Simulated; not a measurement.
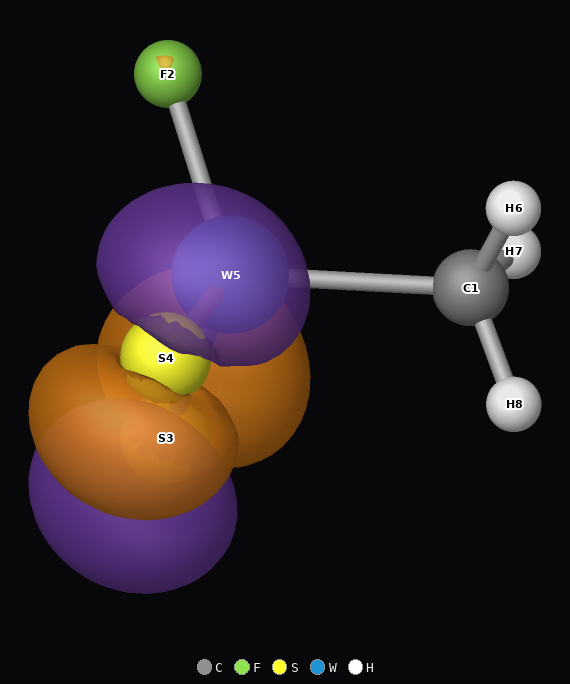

*CH$_{3}$FS$_{2}$W. The HOMO at ±0.15 Å⁻³ᐟ² (orange and purple are the two phases), seen from one side.*

Geometry: PBE0-D4/def2-SVP; core potentials replace the inner electrons of W.

Level of theory: isolated molecule in a Gaussian basis; Kohn-Sham density functional theory, functional PBE0.

```yaml
atoms:
  - { symbol: C, position_ang: [-0.6837, -0.2671, 0.5643] }
  - { symbol: F, position_ang: [2.4593, -0.7682, -0.0303] }
  - { symbol: S, position_ang: [0.3149, -0.4338, -2.5846] }
  - { symbol: S, position_ang: [1.1248, 2.2583, -0.5719] }
  - { symbol: W, position_ang: [0.9613, 0.1451, -0.6493] }
  - { symbol: H, position_ang: [-0.4384, 0.0490, 1.5934] }
  - { symbol: H, position_ang: [-0.8662, -1.3558, 0.5382] }
  - { symbol: H, position_ang: [-1.5985, 0.2529, 0.2431] }
```

Q: Where does this orbital lie, and at what energy?

A: By Hirshfeld shares it lies mainly on S4 (about 45 %), S3 (about 45 %) and W5 (about 10 %); largely a combination of lone pairs on S4 and S3. Its energy is −7.48 eV.

The run behind this (8 atoms in its input) needed 12 s (wall time) on 2 threads of Intel Xeon Platinum 8488C (Sapphire Rapids). The command was `dft run input.yaml --threads 2 --pin off --max-ram 5220MiB --events-out events.jsonl --progress --plain --runs-dir runs`. The host was shared with other jobs. The program was a development build.
